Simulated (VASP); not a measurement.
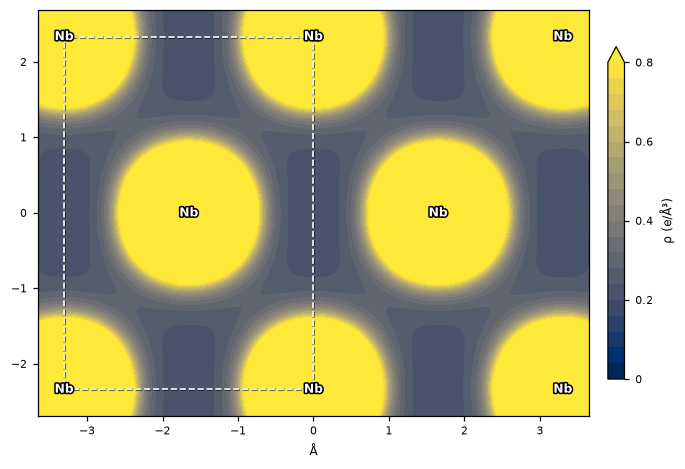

The picture shows: Nb. Valence pseudo-density on the (11̄0) plane of the conventional cell.

Space group Im-3m; a generated structure, not necessarily the stable one.

Theory: Kohn-Sham DFT of a periodic cell, r2SCAN, VASP PAW PBE potentials, recommended in VASP.

The density is the valence pseudo-density of a PAW calculation; it isn't the true density close to the nuclei.

```cif
data_structure
_symmetry_space_group_name_H-M 'P 1'
_symmetry_Int_Tables_number 1
_cell_length_a 3.3035
_cell_length_b 3.3035
_cell_length_c 3.3035
_cell_angle_alpha 90.000
_cell_angle_beta 90.000
_cell_angle_gamma 90.000
_cell_volume 36.05
loop_
_atom_site_label
_atom_site_type_symbol
_atom_site_fract_x
_atom_site_fract_y
_atom_site_fract_z
_atom_site_occupancy
Nb1 Nb 0.00000 0.00000 0.00000 1
Nb2 Nb 0.50000 0.50000 0.50000 1
```

What do the fields say about this system?

- The plane passes through Nb nuclei.
- Nb–Nb (2.86 Å): ρ at the midpoint is about 0.28 e/Å³.
- Between the atoms the lowest density in this plane is 0.21 e/Å³.

Run time: the VASP run behind this took 92 s on one MPI rank of Intel Xeon Platinum 8488C (Sapphire Rapids). Launch command: `mpirun -np 1 vasp_std > vasp.out`. The host was shared with other jobs, which can slow a run.
